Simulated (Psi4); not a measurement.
# Single-point calculation, with input and output: C2H7FSn

The run: single-point calculation of C2H7FSn, SMILES C[CH2][SnH2][F]. Method and program: MP2/def2-SVPD, RHF, core potentials def2 (Psi4 1.11).

The geometry comes from this level: PBE0-D4/def2-TZVP.

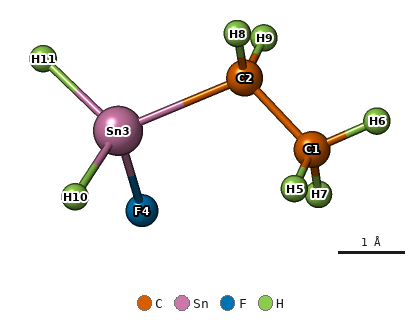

Figure 1. The input geometry (ball-and-stick view, seen at a tilt; atoms are numbered from 1 in the order of the input). Sticks mark near contacts.

### Input file (c2h7fsn.py)
```python
import psi4

psi4.set_memory(1600000000)
psi4.set_num_threads(1)
psi4.set_output_file('c2h7fsn.out', False)

molecule = psi4.geometry("""
0 1
C     -0.627300     1.324500     0.231200
C     -0.284900    -0.048600     0.792400
Sn     0.869700    -1.217300    -0.573100
F     -0.206700    -1.207100    -2.180700
H      0.269500     1.919500     0.040600
H     -1.250600     1.889600     0.930100
H     -1.174600     1.245500    -0.710500
H      0.277100     0.028100     1.727300
H     -1.187100    -0.625200     1.009800
H      2.339700    -0.494100    -1.057800
H      1.040700    -2.871900    -0.188700
symmetry c1
""")

options = {'basis': 'def2-SVPD', 'scf_type': 'df', 'num_frozen_docc': 7, 'diis': False, 'scf_initial_accelerator': 'none', 'maxiter': 80}
psi4.set_options(options)

e, wfn = psi4.energy('mp2', return_wfn=True)
print('E =', round(e, 9))
```

Run on 1 thread of Intel Xeon (Sapphire Rapids), 16 GiB of memory available, shared host.

Launched with:
```bash
python c2h7fsn.py
```

### The program's output
```
Psi4 1.11 release

   => Loading Basis Set <=

    Name: DEF2-SVPD
    Role: ORBITAL
    Keyword: BASIS

    !!!  WARNING: ECP capability is in beta. Please check occupations closely.  !!!

         ---------------------------------------------------------
                                   SCF
                              RHF Reference
                        1 Threads,   1525 MiB Core
         ---------------------------------------------------------

  ==> Geometry <==

    Molecular point group: c1
    Full point group: C1

    Geometry (in Angstrom), charge = 0, multiplicity = 1:

       Center              X                  Y                   Z               Mass
    ------------   -----------------  -----------------  -----------------  -----------------
         C           -1.155219371260     2.221671254377     0.796631170548    12.000000000000
         C           -0.812819371260     0.848571254377     1.357831170548    12.000000000000
         SN           0.341780628740    -0.320128745623    -0.007668829452   119.902201630000
         F           -0.734619371260    -0.309928745623    -1.615268829452    18.998403162730
         H           -0.258419371260     2.816671254377     0.606031170548     1.007825032230
         H           -1.778519371260     2.786771254377     1.495531170548     1.007825032230
         H           -1.702519371260     2.142671254377    -0.145068829452     1.007825032230
         H           -0.250819371260     0.925271254377     2.292731170548     1.007825032230
         H           -1.715019371260     0.271971254377     1.575231170548     1.007825032230
         H            1.811780628740     0.403071254377    -0.492368829452     1.007825032230
         H            0.512780628740    -1.974728745623     0.376731170548     1.007825032230

  Running in c1 symmetry.

  Rotational constants: A =      0.20191  B =      0.08947  C =      0.06873 [cm^-1]
  Rotational constants: A =   6053.12332  B =   2682.11928  C =   2060.54835 [MHz]
  Nuclear repulsion =  210.659001770236785

  Charge       = 0
  Multiplicity = 1
  Electrons    = 50
  Nalpha       = 25
  Nbeta        = 25

  ==> Algorithm <==

  SCF Algorithm Type is DF.
  DIIS disabled.
  MOM disabled.
  Fractional occupation disabled.
  Guess Type is SAD.
  Energy threshold   = 1.00e-08
  Density threshold  = 1.00e-08
  Integral threshold = 1.00e-12

  ==> Primary Basis <==

  Basis Set: DEF2-SVPD
    Blend: DEF2-SVPD
    Number of shells: 65
    Number of basis functions: 151
    Number of Cartesian functions: 160
    Spherical Harmonics?: true
    Max angular momentum: 2

  Core potential: DEF2-SVPD
    Number of shells: 4
    Number of ECP primitives: 18
    Number of ECP core electrons: 28
    Max angular momentum: 3

   => Loading Basis Set <=

    Name: (DEF2-SVPD AUX)
    Role: JKFIT
    Keyword: DF_BASIS_SCF

  ==> Integral Setup <==

  DFHelper Memory: AOs need 0.104 GiB; user supplied 1.118 GiB.
  SCF_SUBTYPE=INCORE selected. In-core MEM_DF algorithm will be used.
  Using in-core AOs.

  ==> MemDFJK: Density-Fitted J/K Matrices <==

    J tasked:                   Yes
    K tasked:                   Yes
    wK tasked:                   No
    Memory [MiB]:              1144
    Algorithm:                 Core
    Schwarz Cutoff:           1E-12
    Mask sparsity (%):       1.1754
    Fitting Condition:        1E-10

   => Auxiliary Basis Set <=

  Basis Set: (DEF2-SVPD AUX)
    Blend: DEF2-UNIVERSAL-JKFIT
    Number of shells: 163
    Number of basis functions: 571
    Number of Cartesian functions: 720
    Spherical Harmonics?: true
    Max angular momentum: 5

  Minimum eigenvalue in the overlap matrix is 3.3254920572E-04.
  Reciprocal condition number of the overlap matrix is 3.3076128640E-05.
    Using symmetric orthogonalization.

  ==> Pre-Iterations <==

  SCF Guess: Superposition of Atomic Densities via on-the-fly atomic UHF (no occupation information).

   -------------------------
    Irrep   Nso     Nmo
   -------------------------
     A        151     151
   -------------------------
    Total     151     151
   -------------------------

  ==> Iterations <==

                           Total Energy        Delta E     RMS |[F,P]|

   @DF-RHF iter SAD:  -390.53908506403991   -3.90539e+02   0.00000e+00
   @DF-RHF iter   1:  -392.30494389275532   -1.76586e+00   3.86342e-03
   @DF-RHF iter   2:  -392.43320219891734   -1.28258e-01   2.19878e-03
   @DF-RHF iter   3:  -392.46146548807423   -2.82633e-02   1.35042e-03
   @DF-RHF iter   4:  -392.47014217822516   -8.67669e-03   9.08857e-04
   @DF-RHF iter   5:  -392.47366169529994   -3.51952e-03   6.22486e-04
   @DF-RHF iter   6:  -392.47513322366598   -1.47153e-03   4.36055e-04
   @DF-RHF iter   7:  -392.47583685897115   -7.03635e-04   3.07132e-04
   @DF-RHF iter   8:  -392.47616853718358   -3.31678e-04   2.17976e-04
   @DF-RHF iter   9:  -392.47633541759370   -1.66880e-04   1.55011e-04
   @DF-RHF iter  10:  -392.47641803509651   -8.26175e-05   1.10542e-04
   @DF-RHF iter  11:  -392.47646020740348   -4.21723e-05   7.88849e-05
   @DF-RHF iter  12:  -392.47648149507557   -2.12877e-05   5.63544e-05
   @DF-RHF iter  13:  -392.47649239602816   -1.09010e-05   4.02684e-05
   @DF-RHF iter  14:  -392.47649794111703   -5.54509e-06   2.87866e-05
   @DF-RHF iter  15:  -392.47650078119756   -2.84008e-06   2.05803e-05
   @DF-RHF iter  16:  -392.47650223044417   -1.44925e-06   1.47162e-05
   @DF-RHF iter  17:  -392.47650297244491   -7.42001e-07   1.05233e-05
   @DF-RHF iter  18:  -392.47650335158431   -3.79139e-07   7.52571e-06
   @DF-RHF iter  19:  -392.47650354563234   -1.94048e-07   5.38205e-06
   @DF-RHF iter  20:  -392.47650364484576   -9.92134e-08   3.84916e-06
   @DF-RHF iter  21:  -392.47650369561262   -5.07669e-08   2.75288e-06
   @DF-RHF iter  22:  -392.47650372157540   -2.59628e-08   1.96887e-06
   @DF-RHF iter  23:  -392.47650373486022   -1.32848e-08   1.40815e-06
   @DF-RHF iter  24:  -392.47650374165386   -6.79364e-09   1.00713e-06
   @DF-RHF iter  25:  -392.47650374512921   -3.47535e-09   7.20318e-07
   @DF-RHF iter  26:  -392.47650374690710   -1.77789e-09   5.15187e-07
   @DF-RHF iter  27:  -392.47650374781705   -9.09949e-10   3.68473e-07
   @DF-RHF iter  28:  -392.47650374828237   -4.65320e-10   2.63541e-07
   @DF-RHF iter  29:  -392.47650374852032   -2.37947e-10   1.88491e-07
   @DF-RHF iter  30:  -392.47650374864264   -1.22327e-10   1.34814e-07
   @DF-RHF iter  31:  -392.47650374870392   -6.12772e-11   9.64223e-08
   @DF-RHF iter  32:  -392.47650374873530   -3.13776e-11   6.89638e-08
   @DF-RHF iter  33:  -392.47650374875172   -1.64277e-11   4.93248e-08
   @DF-RHF iter  34:  -392.47650374876065   -8.92442e-12   3.52785e-08
   @DF-RHF iter  35:  -392.47650374876457   -3.92220e-12   2.52322e-08
   @DF-RHF iter  36:  -392.47650374876656   -1.98952e-12   1.80467e-08
   @DF-RHF iter  37:  -392.47650374876883   -2.27374e-12   1.29075e-08
   @DF-RHF iter  38:  -392.47650374876895   -1.13687e-13   9.23184e-09
  Energy and wave function converged.

  ==> Post-Iterations <==

    Orbital Energies [Eh]
    ---------------------

    Doubly Occupied:

       1A    -26.220886     2A    -11.246635     3A    -11.237028
       4A     -5.883787     5A     -4.075666     6A     -4.072606
       7A     -4.071820     8A     -1.483293     9A     -1.342372
      10A     -1.341885    11A     -1.336659    12A     -1.336289
      13A     -1.329212    14A     -1.022634    15A     -0.842585
      16A     -0.684642    17A     -0.623051    18A     -0.597887
      19A     -0.588093    20A     -0.576220    21A     -0.553995
      22A     -0.530063    23A     -0.507867    24A     -0.452015
      25A     -0.406527

    Virtual:

      26A      0.074673    27A      0.080779    28A      0.094922
      29A      0.118348    30A      0.128425    31A      0.144676
      32A      0.151236    33A      0.156800    34A      0.168270
      35A      0.192748    36A      0.200298    37A      0.214157
      38A      0.221009    39A      0.245495    40A      0.250581
      41A      0.255559    42A      0.266803    43A      0.282290
      44A      0.304497    45A      0.311738    46A      0.318226
      47A      0.328285    48A      0.335569    49A      0.349176
      50A      0.360091    51A      0.372746    52A      0.388979
      53A      0.394184    54A      0.402365    55A      0.432678
      56A      0.434178    57A      0.449417    58A      0.457572
      59A      0.463199    60A      0.472346    61A      0.478241
      62A      0.487715    63A      0.492809    64A      0.502138
      65A      0.510074    66A      0.526420    67A      0.534023
      68A      0.542017    69A      0.560050    70A      0.575955
      71A      0.580626    72A      0.587860    73A      0.602924
      74A      0.621890    75A      0.624932    76A      0.638388
      77A      0.653755    78A      0.667163    79A      0.694069
      80A      0.711863    81A      0.719555    82A      0.744015
      83A      0.782347    84A      0.845870    85A      0.869974
      86A      0.891447    87A      0.901707    88A      0.936607
      89A      0.961445    90A      1.032687    91A      1.044582
      92A      1.064183    93A      1.088755    94A      1.140092
      95A      1.149789    96A      1.181099    97A      1.207263
      98A      1.229170    99A      1.238245   100A      1.246431
     101A      1.259972   102A      1.295308   103A      1.343078
     104A      1.358453   105A      1.452530   106A      1.510049
     107A      1.531969   108A      1.755971   109A      1.813093
     110A      1.849215   111A      1.867571   112A      1.894683
     113A      1.949706   114A      1.962855   115A      1.978871
     116A      1.987791   117A      2.021517   118A      2.060828
     119A      2.077453   120A      2.102622   121A      2.183930
     122A      2.221310   123A      2.241781   124A      2.254524
     125A      2.273002   126A      2.281491   127A      2.340462
     128A      2.348820   129A      2.364787   130A      2.383589
     131A      2.515844   132A      2.594904   133A      2.703051
     134A      2.801296   135A      2.861662   136A      2.945035
     137A      2.955908   138A      3.164991   139A      3.338119
     140A      3.406916   141A      3.461877   142A      3.508268
     143A      3.800537   144A      3.816411   145A      3.835849
     146A      3.854510   147A      3.876969   148A     16.396226
     149A     16.475565   150A     16.850351   151A     53.071960

    Final Occupation by Irrep:
              A
    DOCC [    25 ]
    NA   [    25 ]
    NB   [    25 ]

  @DF-RHF Final Energy:  -392.47650374876895

   => Energetics <=

    Nuclear Repulsion Energy =            210.6590017702367845
    One-Electron Energy =               -1041.5435788765385041
    Two-Electron Energy =                 438.4080733575328281
    Total Energy =                       -392.4765037487689483

Computation Completed

Properties will be evaluated at   0.000000,   0.000000,   0.000000 [a0]

Properties computed using the SCF density matrix

 Multipole Moments:

 ------------------------------------------------------------------------------------
     Multipole            Electronic (a.u.)      Nuclear  (a.u.)        Total (a.u.)
 ------------------------------------------------------------------------------------

 L = 1.  Multiply by 2.5417464519 to convert [e a0] to [Debye]
 Dipole X            :         27.4161633          -26.9878753            0.4282880
 Dipole Y            :        -29.9339820           30.1618482            0.2278662
 Dipole Z            :         -6.1663660            7.4256004            1.2592345
 Magnitude           :                                                    1.3494536

 ------------------------------------------------------------------------------------

	total time  =          4 seconds =       0.07 minutes

  //>>>>>>>>>>>>>>>>>>>>>>>>>>>>>>>>>>>//
  //               DFMP2               //
  //<<<<<<<<<<<<<<<<<<<<<<<<<<<<<<<<<<<//

   => Loading Basis Set <=

    Name: (DEF2-SVPD AUX)
    Role: RIFIT
    Keyword: DF_BASIS_MP2

	 --------------------------------------------------------
	                          DF-MP2
	      2nd-Order Density-Fitted Moller-Plesset Theory
	              RMP2 Wavefunction,   1 Threads

	 --------------------------------------------------------

   => Auxiliary Basis Set <=

  Basis Set: (DEF2-SVPD AUX)
    Blend: DEF2-SVPD-RI
    Number of shells: 157
    Number of basis functions: 483
    Number of Cartesian functions: 565
    Spherical Harmonics?: true
    Max angular momentum: 4

	 --------------------------------------------------------
	                 NBF =   151, NAUX =   483
	 --------------------------------------------------------
	   CLASS    FOCC     OCC    AOCC    AVIR     VIR    FVIR
	   PAIRS       7      25      18     126     126       0
	 --------------------------------------------------------

	-----------------------------------------------------------
	 ==================> DF-MP2 Energies <====================
	-----------------------------------------------------------
	 Reference Energy          =    -392.4765037487689483 [Eh]
	 Singles Energy            =      -0.0000000000000000 [Eh]
	 Same-Spin Energy          =      -0.1527744762272453 [Eh]
	 Opposite-Spin Energy      =      -0.4807609571310856 [Eh]
	 Correlation Energy        =      -0.6335354333583308 [Eh]
	 Total Energy              =    -393.1100391821272524 [Eh]
	-----------------------------------------------------------
	 ================> DF-SCS-MP2 Energies <==================
	-----------------------------------------------------------
	 SCS Same-Spin Scale       =       0.3333333333333333 [-]
	 SCS Opposite-Spin Scale   =       1.2000000000000000 [-]
	 SCS Same-Spin Energy      =      -0.0509248254090818 [Eh]
	 SCS Opposite-Spin Energy  =      -0.5769131485573027 [Eh]
	 SCS Correlation Energy    =      -0.6278379739663844 [Eh]
	 SCS Total Energy          =    -393.1043417227353416 [Eh]
	-----------------------------------------------------------

	total time  =          1 seconds =       0.02 minutes
```

### Standard output
```
E = -393.110039182
```

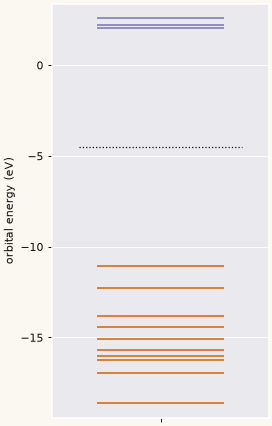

Figure 2. Orbital energies near the frontier (SCF reference); the dotted line parts filled from empty levels, and levels within 0.02 eV of each other stand side by side. Highest filled −11.06 eV, lowest empty 2.03 eV, 13.09 eV apart.

### Results in brief

```json
{"quantity": "outcome", "value": "converged"}
{"quantity": "total energy", "value": "−393.110039 hartree"}
{"quantity": "SCF energy", "value": "−392.476504 hartree"}
{"quantity": "MP2 energy", "value": "−393.110039 hartree"}
{"quantity": "correlation energy", "value": "−0.633535 hartree"}
{"quantity": "basis functions", "value": "151"}
{"quantity": "HOMO of the SCF reference", "value": "−11.06 eV"}
{"quantity": "LUMO of the SCF reference", "value": "2.03 eV"}
{"quantity": "wall time", "value": "5.7 s"}
{"quantity": "peak memory", "value": "0.31 GiB"}
```
